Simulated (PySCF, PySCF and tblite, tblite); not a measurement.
# C₂H₇FSi₂: telling isomers apart by computed NMR

Aim: see whether computed shieldings tell isomers of C₂H₇FSi₂ apart.

Programs: PySCF 2.14.0 with density-fitted response routines of our own, and tblite 0.8.0. All values are computed, except where a source is named. Atoms count from 0 throughout.

## Step 1: The molecule as given

12 atoms, charge 0, multiplicity 1; geometry from: MMFF94s geometry. This is the first candidate.

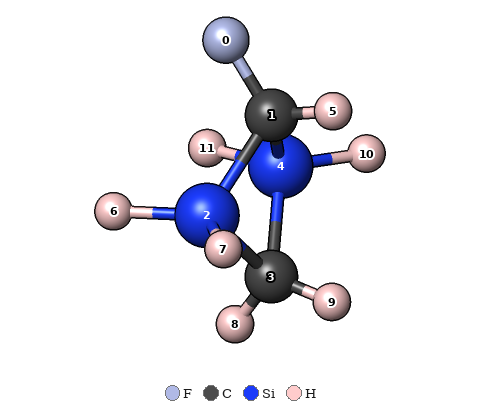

The starting geometry (fluorine light blue, carbon dark grey, silicon blue, hydrogen pink), atoms numbered.

## Step 2: GFN2-xTB relaxation, isomer A, conformer 1

What the job is given:

```
{"job": {"xc": "GFN2-xTB", "basis": "xTB", "kind": "relax"}, "charge": 0, "multiplicity": 1}
F      0.285000    -2.330100     0.785200
C      0.197000    -1.325800    -0.129400
Si    -1.284200    -0.163000     0.100800
C     -0.154600     1.284000    -0.424700
Si     1.253100     0.209000     0.302300
H      0.325400    -1.665100    -1.155200
H     -1.771400    -0.021500     1.495100
H     -2.388100    -0.388400    -0.867300
H     -0.326000     2.218000     0.100900
H     -0.095800     1.423400    -1.491600
H      2.506400     0.317400    -0.493100
H      1.454200     0.441400     1.751000
```

The run is started by

```sh
$ OMP_NUM_THREADS=1 python ens_run.py task.json out
```

The driver reads the study from task.json and runs its stages one after another.

The log of the run:

```text
step      E/eV     max force
  0    -434.85337    1.921
  1    -434.97503    1.017
  2    -435.05038    0.680
  3    -435.07848    0.608
  4    -435.11805    0.306
  5    -435.12634    0.218
  6    -435.13293    0.197
  7    -435.13663    0.183
  8    -435.14062    0.172
  9    -435.14386    0.167
 10    -435.14730    0.168
 11    -435.15065    0.193
 12    -435.15361    0.169
 13    -435.15566    0.117
 14    -435.15709    0.090
 15    -435.15811    0.078
 16    -435.15890    0.097
 17    -435.15968    0.082
 18    -435.16059    0.105
 19    -435.16175    0.119
 20    -435.16327    0.114
 21    -435.16542    0.138
 22    -435.16862    0.169
 23    -435.17311    0.188
 24    -435.17820    0.172
 25    -435.18217    0.175
 26    -435.18465    0.170
 27    -435.18682    0.159
 28    -435.18913    0.134
 29    -435.19106    0.104
 30    -435.19227    0.099
 31    -435.19312    0.113
 32    -435.19399    0.115
 33    -435.19490    0.102
 34    -435.19578    0.104
 35    -435.19663    0.070
 36    -435.19745    0.078
 37    -435.19828    0.109
 38    -435.19954    0.108
 39    -435.20095    0.077
 40    -435.20205    0.059
 41    -435.20255    0.045
 42    -435.20278    0.043
 43    -435.20297    0.068
 44    -435.20323    0.043
 45    -435.20354    0.040
 46    -435.20364    0.032
 47    -435.20364    0.032
 48    -435.20368    0.017
 49    -435.20371    0.016
 50    -435.20373    0.012
 51    -435.20374    0.009
 52    -435.20376    0.011
 53    -435.20377    0.013
 54    -435.20379    0.010
 55    -435.20379    0.007
 56    -435.20380    0.008
 57    -435.20381    0.007
 58    -435.20382    0.008
 59    -435.20383    0.009
 60    -435.20384    0.008
 61    -435.20384    0.005
 62    -435.20385    0.005
 63    -435.20385    0.004
```

Relaxing gained 0.350 eV and moved the atoms by 0.39 Å on average (rms).

## Step 3: Shieldings, isomer A, conformer 1: KT3/pcSseg-1 in water

What the job is given:

```
{"job": {"xc": "KT3", "basis": "pcSseg-1", "solvent": "water", "kind": "nmr", "pop": true}, "charge": 0, "multiplicity": 1}
F      0.221557    -2.142079     1.146298
C      0.182659    -1.285463     0.044789
Si    -1.392262    -0.161297    -0.072805
C     -0.172789     1.314632    -0.228353
Si     1.375546     0.239510     0.140977
H      0.343782    -1.936709    -0.819020
H     -2.175216    -0.174270     1.158899
H     -2.233775    -0.421961    -1.241585
H     -0.344601     2.129237     0.470240
H     -0.160981     1.763661    -1.218771
H      2.421242     0.252636    -0.883008
H      1.936036     0.421418     1.476311
```

The log of the run:

```text
coarse grid: 10848 points
cycle   1  E = -766.0972261412  dE =  2.531e-01  |g| = 7.055e-01  |ddm| = 3.135e+00
cycle   2  E = -765.9124776041  dE =  1.847e-01  |g| = 1.177e+00  |ddm| = 1.640e+00
cycle   3  E = -766.1954015676  dE = -2.829e-01  |g| = 7.602e-02  |ddm| = 1.140e+00
cycle   4  E = -766.1962463535  dE = -8.448e-04  |g| = 4.248e-02  |ddm| = 8.815e-02
cycle   5  E = -766.1966498919  dE = -4.035e-04  |g| = 1.081e-02  |ddm| = 4.702e-02
cycle   6  E = -766.1966796135  dE = -2.972e-05  |g| = 1.692e-03  |ddm| = 1.065e-02
cycle   7  E = -766.1966801763  dE = -5.628e-07  |g| = 6.593e-04  |ddm| = 2.129e-03
final grid: 95480 points
cycle   8  E = -766.2754358258  dE = -1.502e-04  |g| = 2.622e-02  |ddm| = 3.379e-02
cycle   9  E = -766.2752648393  dE =  1.710e-04  |g| = 4.028e-02  |ddm| = 3.405e-02
cycle  10  E = -766.2755145589  dE = -2.497e-04  |g| = 5.659e-03  |ddm| = 2.520e-02
cycle  11  E = -766.2755200060  dE = -5.447e-06  |g| = 9.396e-04  |ddm| = 5.475e-03
cycle  12  E = -766.2755202577  dE = -2.517e-07  |g| = 1.920e-04  |ddm| = 1.297e-03
cycle  13  E = -766.2755202668  dE = -9.147e-09  |g| = 4.687e-05  |ddm| = 2.439e-04
cycle  14  E = -766.2755202674  dE = -5.771e-10  |g| = 8.438e-06  |ddm| = 5.625e-05
converged SCF energy = -766.2755202674

GIAO shielding tensors (ppm)
atom      isotropic    diamagn.    paramagn.     s11        s22        s33       span
  0 F      429.406     474.246     -44.840    359.699    457.466    471.052    111.353
  1 C       93.059     252.214    -159.155     34.920     78.829    165.428    130.508
  2 Si     386.784     882.318    -495.534    340.135    376.744    443.474    103.339
  3 C      195.609     256.089     -60.480    181.504    200.353    204.969     23.465
  4 Si     386.798     882.320    -495.521    340.149    376.845    443.400    103.251
  5 H       25.450      30.203      -4.754     23.176     23.782     29.390      6.214
  6 H       26.882      29.564      -2.682     24.439     25.142     31.065      6.627
  7 H       26.786      29.298      -2.512     23.540     24.970     31.847      8.306
  8 H       31.013      30.366       0.647     27.153     27.303     38.582     11.428
  9 H       31.197      30.708       0.489     27.451     27.819     38.322     10.871
 10 H       26.786      29.301      -2.514     23.541     24.971     31.847      8.306
 11 H       26.881      29.563      -2.682     24.437     25.141     31.066      6.629
```

Run time: 8.5 s. Hardware: 1 thread of Arm Neoverse V2, shared host.

Key values: HOMO -6.25 eV, LUMO -1.03 eV; dipole 2.46 D.

## Step 4: Single-point energy, isomer A, conformer 1: B3LYP/def2-SVP in water

Changed since step 3:

```diff
@@ -1,2 +1,2 @@
-{"job": {"xc": "KT3", "basis": "pcSseg-1", "solvent": "water", "kind": "nmr", "pop": true}, "charge": 0, "multiplicity": 1}
+{"job": {"xc": "B3LYP", "basis": "def2-SVP", "solvent": "water", "kind": "sp"}, "charge": 0, "multiplicity": 1}
 F      0.221557    -2.142079     1.146298
```

The log of the run:

```text
coarse grid: 10848 points
cycle   1  E = -758.7722550043  dE =  2.476e-01  |g| = 5.764e-01  |ddm| = 3.351e+00
cycle   2  E = -758.7155675578  dE =  5.669e-02  |g| = 7.817e-01  |ddm| = 1.191e+00
cycle   3  E = -758.8403044207  dE = -1.247e-01  |g| = 4.607e-02  |ddm| = 7.149e-01
cycle   4  E = -758.8405756793  dE = -2.713e-04  |g| = 2.814e-02  |ddm| = 5.820e-02
cycle   5  E = -758.8407692815  dE = -1.936e-04  |g| = 5.136e-03  |ddm| = 3.014e-02
cycle   6  E = -758.8407752596  dE = -5.978e-06  |g| = 1.609e-03  |ddm| = 6.338e-03
final grid: 95480 points
cycle   7  E = -758.9422637059  dE = -1.214e-05  |g| = 7.053e-03  |ddm| = 1.619e-02
cycle   8  E = -758.9422503453  dE =  1.336e-05  |g| = 1.082e-02  |ddm| = 1.534e-02
cycle   9  E = -758.9422741655  dE = -2.382e-05  |g| = 3.967e-04  |ddm| = 8.917e-03
cycle  10  E = -758.9422742032  dE = -3.775e-08  |g| = 1.516e-04  |ddm| = 5.960e-04
cycle  11  E = -758.9422742088  dE = -5.565e-09  |g| = 4.297e-05  |ddm| = 1.787e-04
cycle  12  E = -758.9422742093  dE = -5.116e-10  |g| = 8.264e-06  |ddm| = 5.601e-05
converged SCF energy = -758.9422742093
```

It took 3.6 s on 1 thread of Arm Neoverse V2, shared host.

This run: HOMO -7.13 eV, LUMO -0.12 eV; dipole 2.45 D.

## Step 5: Averages, isomer A: properties at KT3/pcSseg-1 in water

What the job is given:

```
{"job": {"study": "conf", "smiles": "FC1[SiH2]C[SiH2]1", "search": {"seed": 714, "n_embed": 90, "ff_keep": 18, "window": 2.5, "nmax": 6, "temps": [250, 298.15, 350], "t_ref": 298.15, "order": 0.002}, "level": {"nmr": {"xc": "KT3", "basis": "pcSseg-1", "solvent": "water"}, "sp": {"xc": "B3LYP", "basis": "def2-SVP", "solvent": "water"}}, "kind": "conf"}, "charge": 0, "multiplicity": 1}
F      0.221557    -2.142079     1.146298
C      0.182659    -1.285463     0.044789
Si    -1.392262    -0.161297    -0.072805
C     -0.172789     1.314632    -0.228353
Si     1.375546     0.239510     0.140977
H      0.343782    -1.936709    -0.819020
H     -2.175216    -0.174270     1.158899
H     -2.233775    -0.421961    -1.241585
H     -0.344601     2.129237     0.470240
H     -0.160981     1.763661    -1.218771
H      2.421242     0.252636    -0.883008
H      1.936036     0.421418     1.476311
```

The log of the run:

```text
conformer  sym    E(xTB)   E(DFT)   G(298.15 K)  weight  dipole/D
    1     Cs      0.000    0.000    0.000   1.0000    2.452

mean shielding (ppm) by class
class atoms           250 K   298.15 K      350 K
  0 F  0            429.406    429.406    429.406
  1 C  1             93.059     93.059     93.059
  2 Si 2,4          386.791    386.791    386.791
  3 C  3            195.609    195.609    195.609
  4 H  5              25.45      25.45      25.45
  5 H  6,11          26.882     26.882     26.882
  6 H  7,10          26.786     26.786     26.786
  7 H  8             31.013     31.013     31.013
  8 H  9             31.197     31.197     31.197
```

The search (ETKDG and KDG, MMFF94s, GFN2-xTB) embedded 90 structures, kept 2 distinct ones after the force field and 1 after xTB; 1 was carried on (window 2.5 kcal/mol at the search's own energies). Energies: B3LYP/def2-SVP in water with D3(BJ).

Conformer by conformer (298 K):

```
no.  group  mirror pair  ΔE xTB  ΔE DFT    ΔG  weight (%)  μ (D)     A, B, C (GHz)
  1     Cs           no    0.00    0.00  0.00       100.0   2.45  3.51, 3.18, 1.84
```

Energies in kcal/mol. ΔG holds xTB vibrations and rotation, symmetry numbers and mirror pairs.

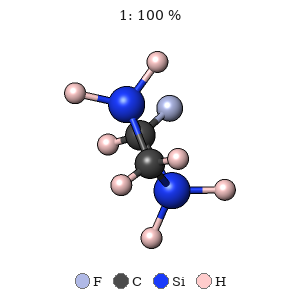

The one conformer.

Shifts against references run at the same level ($^{13}$C TMS 185.6, $^{29}$Si TMS 361.4, $^{1}$H TMS 31.74 ppm of shielding), by class of atoms, at 298 K:

```
   atoms                                                environment    average
      C1                                sp3 CH bonded to F and 2 Si       92.5
      C3                                     sp3 CH2 bonded to 2 Si      -10.0
      H5                 hydrogen on an sp3 CH bonded to F and 2 Si       6.29
 H7, H10  hydrogen on a silicon bonded to 2 C, in a 4-membered ring       4.95
 H6, H11  hydrogen on a silicon bonded to 2 C, in a 4-membered ring       4.86
      H8                      hydrogen on an sp3 CH2 bonded to 2 Si       0.72
      H9                      hydrogen on an sp3 CH2 bonded to 2 Si       0.54
      F0                                  fluorine on an sp3 carbon  429.4 (σ)
Si2, Si4           silicon bonded to 2 C, 2 H, in a 4-membered ring      -25.4
```

Effective distances for nuclear Overhauser effects, ⟨r⁻⁶⟩^(−1/6) over all pairs of two classes (Å): H8···H9 1.74; H6···H7 2.70; H7···H9 3.01; H5···H7 3.02; H6···H8 3.02; H7···H8 3.61; H5···H6 3.66; H6···H9 3.67.

## Step 6: GFN2-xTB relaxation, isomer B, conformer 1

What the job is given:

```
{"job": {"xc": "GFN2-xTB", "basis": "xTB", "kind": "relax"}, "charge": 0, "multiplicity": 1}
F      2.581400     0.256000    -0.399600
Si     1.222800    -0.144000     0.346400
C      0.063700    -1.084100    -0.793200
Si    -1.312200    -0.034500     0.010500
C     -0.003500     1.285100     0.387000
H      1.460000    -0.796600     1.668300
H     -0.016600    -2.153400    -0.634800
H      0.206100    -0.855600    -1.851700
H     -1.839600    -0.671900     1.255800
H     -2.372900     0.398400    -0.916500
H     -0.115400     1.799700     1.333500
H      0.127300     2.000300    -0.431600
```

The log of the run:

```text
step      E/eV     max force
  0    -436.84053    1.200
  1    -436.88704    0.527
  2    -436.92617    0.548
  3    -436.94679    0.582
  4    -436.97442    0.321
  5    -436.98283    0.266
  6    -436.98942    0.261
  7    -436.99563    0.239
  8    -437.00329    0.230
  9    -437.01042    0.240
 10    -437.01720    0.198
 11    -437.02262    0.146
 12    -437.02590    0.128
 13    -437.02755    0.094
 14    -437.02849    0.093
 15    -437.02947    0.093
 16    -437.03086    0.109
 17    -437.03276    0.142
 18    -437.03536    0.189
 19    -437.03888    0.180
 20    -437.04339    0.240
 21    -437.04866    0.238
 22    -437.05458    0.240
 23    -437.06112    0.253
 24    -437.06812    0.243
 25    -437.07513    0.225
 26    -437.08177    0.214
 27    -437.08708    0.153
 28    -437.09014    0.123
 29    -437.09180    0.132
 30    -437.09037    0.199
 31    -437.09459    0.130
 32    -437.09622    0.109
 33    -437.10277    0.132
 34    -437.10434    0.133
 35    -437.10631    0.140
 36    -437.10814    0.155
 37    -437.10964    0.117
 38    -437.11103    0.119
 39    -437.11318    0.118
 40    -437.11533    0.102
 41    -437.11679    0.080
 42    -437.11756    0.093
 43    -437.11805    0.068
 44    -437.11837    0.048
 45    -437.11874    0.041
 46    -437.11908    0.043
 47    -437.11941    0.043
 48    -437.11954    0.026
 49    -437.11954    0.026
 50    -437.11957    0.011
 51    -437.11959    0.012
 52    -437.11961    0.015
 53    -437.11964    0.016
 54    -437.11967    0.018
 55    -437.11971    0.015
 56    -437.11974    0.012
 57    -437.11976    0.015
 58    -437.11977    0.013
 59    -437.11977    0.006
 60    -437.11978    0.003
```

Hardware: 1 thread of Arm Neoverse V2, shared host.

Relaxing gained 0.279 eV and moved the atoms by 0.64 Å on average (rms).

## Step 7: Shieldings, isomer B, conformer 1: KT3/pcSseg-1 in water

What the job is given:

```
{"job": {"xc": "KT3", "basis": "pcSseg-1", "solvent": "water", "kind": "nmr", "pop": false}, "charge": 0, "multiplicity": 1}
F      2.277471     0.534033    -0.963011
Si     1.335727    -0.071718     0.207672
C      0.007802    -1.225325    -0.531460
Si    -1.375471     0.074513    -0.219639
C     -0.050824     1.159918     0.656170
H      2.288388    -0.541569     1.198002
H     -0.129623    -2.156881     0.010531
H      0.167481    -1.493629    -1.572345
H     -2.453832    -0.388515     0.656927
H     -1.929182     0.667383    -1.437719
H     -0.214840     1.283291     1.723054
H      0.078101     2.157812     0.245791
```

The log of the run:

```text
coarse grid: 10848 points
cycle   1  E = -766.1337321129  dE =  3.004e-01  |g| = 8.776e-01  |ddm| = 3.174e+00
cycle   2  E = -765.8098561984  dE =  3.239e-01  |g| = 1.540e+00  |ddm| = 2.410e+00
cycle   3  E = -766.2878648311  dE = -4.780e-01  |g| = 1.243e-01  |ddm| = 1.780e+00
cycle   4  E = -766.2896423305  dE = -1.777e-03  |g| = 7.728e-02  |ddm| = 1.740e-01
cycle   5  E = -766.2910187653  dE = -1.376e-03  |g| = 8.497e-03  |ddm| = 7.850e-02
cycle   6  E = -766.2910388349  dE = -2.007e-05  |g| = 3.050e-03  |ddm| = 1.234e-02
cycle   7  E = -766.2910409626  dE = -2.128e-06  |g| = 6.519e-04  |ddm| = 3.760e-03
final grid: 95480 points
cycle   8  E = -766.3670923255  dE = -1.206e-04  |g| = 2.906e-02  |ddm| = 3.624e-02
cycle   9  E = -766.3668535220  dE =  2.388e-04  |g| = 4.733e-02  |ddm| = 5.676e-02
cycle  10  E = -766.3671965631  dE = -3.430e-04  |g| = 4.974e-03  |ddm| = 4.102e-02
cycle  11  E = -766.3672001130  dE = -3.550e-06  |g| = 6.757e-04  |ddm| = 4.695e-03
cycle  12  E = -766.3672002453  dE = -1.323e-07  |g| = 1.468e-04  |ddm| = 9.829e-04
cycle  13  E = -766.3672002505  dE = -5.138e-09  |g| = 5.012e-05  |ddm| = 1.706e-04
cycle  14  E = -766.3672002511  dE = -6.164e-10  |g| = 4.155e-06  |ddm| = 5.108e-05
converged SCF energy = -766.3672002511

GIAO shielding tensors (ppm)
atom      isotropic    diamagn.    paramagn.     s11        s22        s33       span
  0 F      349.827     470.089    -120.262    315.760    351.837    381.883     66.123
  1 Si     329.945     880.458    -550.513    289.605    329.660    370.571     80.966
  2 C      176.113     259.123     -83.010    150.153    179.998    198.189     48.036
  3 Si     402.838     882.907    -480.069    374.179    394.059    440.274     66.095
  4 C      176.124     259.123     -82.998    150.170    180.004    198.198     48.028
  5 H       25.802      28.922      -3.120     22.227     24.004     31.175      8.948
  6 H       30.618      31.140      -0.522     26.680     28.207     36.968     10.288
  7 H       30.702      31.187      -0.485     26.952     27.705     37.449     10.497
  8 H       27.134      29.792      -2.658     24.388     25.056     31.957      7.568
  9 H       27.088      29.930      -2.841     24.264     24.950     32.051      7.788
 10 H       30.620      31.144      -0.524     26.679     28.209     36.972     10.293
 11 H       30.703      31.191      -0.488     26.954     27.706     37.450     10.496
```

It took 7 s on 1 thread of Arm Neoverse V2, shared host.

Key values: HOMO -6.90 eV, LUMO -0.50 eV; dipole 1.99 D.

## Step 8: Single-point energy, isomer B, conformer 1: B3LYP/def2-SVP in water

Changed since step 7:

```diff
@@ -1,2 +1,2 @@
-{"job": {"xc": "KT3", "basis": "pcSseg-1", "solvent": "water", "kind": "nmr", "pop": false}, "charge": 0, "multiplicity": 1}
+{"job": {"xc": "B3LYP", "basis": "def2-SVP", "solvent": "water", "kind": "sp"}, "charge": 0, "multiplicity": 1}
 F      2.277471     0.534033    -0.963011
```

The log of the run:

```text
coarse grid: 10848 points
cycle   1  E = -758.8231522323  dE =  2.941e-01  |g| = 7.267e-01  |ddm| = 3.372e+00
cycle   2  E = -758.7190592733  dE =  1.041e-01  |g| = 1.024e+00  |ddm| = 1.791e+00
cycle   3  E = -758.9345260517  dE = -2.155e-01  |g| = 6.117e-02  |ddm| = 1.109e+00
cycle   4  E = -758.9349835150  dE = -4.575e-04  |g| = 3.446e-02  |ddm| = 8.784e-02
cycle   5  E = -758.9352507284  dE = -2.672e-04  |g| = 5.506e-03  |ddm| = 3.787e-02
cycle   6  E = -758.9352594207  dE = -8.692e-06  |g| = 9.217e-04  |ddm| = 7.922e-03
final grid: 95480 points
cycle   7  E = -759.0348691981  dE = -1.516e-05  |g| = 4.467e-03  |ddm| = 1.646e-02
cycle   8  E = -759.0348640150  dE =  5.183e-06  |g| = 6.554e-03  |ddm| = 1.129e-02
cycle   9  E = -759.0348743279  dE = -1.031e-05  |g| = 4.263e-04  |ddm| = 6.659e-03
cycle  10  E = -759.0348743666  dE = -3.868e-08  |g| = 1.035e-04  |ddm| = 5.835e-04
cycle  11  E = -759.0348743685  dE = -1.851e-09  |g| = 4.351e-05  |ddm| = 1.408e-04
cycle  12  E = -759.0348743689  dE = -4.595e-10  |g| = 5.177e-06  |ddm| = 4.812e-05
converged SCF energy = -759.0348743689
```

It took 3.2 s on 1 thread of Arm Neoverse V2, shared host.

Key values: HOMO -7.72 eV, LUMO 0.43 eV; dipole 1.90 D.

## Step 9: The ensemble, isomer B: properties at KT3/pcSseg-1 in water

What the job is given:

```
{"job": {"study": "conf", "smiles": "F[SiH]1C[SiH2]C1", "search": {"seed": 714, "n_embed": 90, "ff_keep": 18, "window": 2.5, "nmax": 6, "temps": [250, 298.15, 350], "t_ref": 298.15, "order": 0.002}, "level": {"nmr": {"xc": "KT3", "basis": "pcSseg-1", "solvent": "water"}, "sp": {"xc": "B3LYP", "basis": "def2-SVP", "solvent": "water"}}, "kind": "conf"}, "charge": 0, "multiplicity": 1}
F      2.277471     0.534033    -0.963011
Si     1.335727    -0.071718     0.207672
C      0.007802    -1.225325    -0.531460
Si    -1.375471     0.074513    -0.219639
C     -0.050824     1.159918     0.656170
H      2.288388    -0.541569     1.198002
H     -0.129623    -2.156881     0.010531
H      0.167481    -1.493629    -1.572345
H     -2.453832    -0.388515     0.656927
H     -1.929182     0.667383    -1.437719
H     -0.214840     1.283291     1.723054
H      0.078101     2.157812     0.245791
```

The log of the run:

```text
conformer  sym    E(xTB)   E(DFT)   G(298.15 K)  weight  dipole/D
    1     Cs      0.000    0.000    0.000   1.0000    1.904

mean shielding (ppm) by class
class atoms           250 K   298.15 K      350 K
  0 F  0            349.827    349.827    349.827
  1 Si 1            329.945    329.945    329.945
  2 C  2,4          176.119    176.119    176.119
  3 Si 3            402.838    402.838    402.838
  4 H  5             25.802     25.802     25.802
  5 H  6,10          30.619     30.619     30.619
  6 H  7,11          30.703     30.703     30.703
  7 H  8             27.134     27.134     27.134
  8 H  9             27.088     27.088     27.088
```

Hardware: 1 thread of Arm Neoverse V2, shared host.

The search (ETKDG and KDG, MMFF94s, GFN2-xTB) embedded 90 structures, kept 2 distinct ones after the force field and 1 after xTB; 1 was carried on (window 2.5 kcal/mol at the search's own energies). Energies: B3LYP/def2-SVP in water with D3(BJ).

The conformers at 298 K:

```
no.  group  mirror pair  ΔE xTB  ΔE DFT    ΔG  weight (%)  μ (D)     A, B, C (GHz)
  1     Cs           no    0.00    0.00  0.00       100.0   1.90  5.83, 2.17, 1.92
```

Energies in kcal/mol. ΔG holds xTB vibrations and rotation, symmetry numbers and mirror pairs.

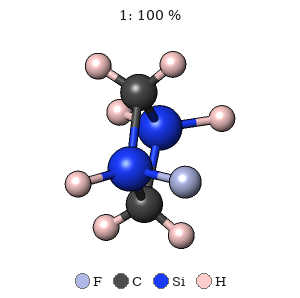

The one conformer.

Shifts against references run at the same level ($^{13}$C TMS 185.6, $^{29}$Si TMS 361.4, $^{1}$H TMS 31.74 ppm of shielding), by class of atoms, at 298 K:

```
  atoms                                                   environment    average
 C2, C4                                        sp3 CH2 bonded to 2 Si        9.4
     H5  hydrogen on a silicon bonded to 2 C, F, in a 4-membered ring       5.94
     H9     hydrogen on a silicon bonded to 2 C, in a 4-membered ring       4.65
     H8     hydrogen on a silicon bonded to 2 C, in a 4-membered ring       4.60
H6, H10                         hydrogen on an sp3 CH2 bonded to 2 Si       1.12
H7, H11                         hydrogen on an sp3 CH2 bonded to 2 Si       1.04
     F0                                         fluorine bonded to Si  349.8 (σ)
    Si1             silicon bonded to 2 C, F, H, in a 4-membered ring       31.5
    Si3              silicon bonded to 2 C, 2 H, in a 4-membered ring      -41.4
```

Effective distances for nuclear Overhauser effects, ⟨r⁻⁶⟩^(−1/6) over all pairs of two classes (Å): H6···H7 1.95; H8···H9 2.40; H6···H8 2.99; H7···H9 3.01; H5···H6 3.14; H7···H8 3.61; H5···H7 3.62; H6···H9 3.65.

(Part 1 of 4 ends here.)
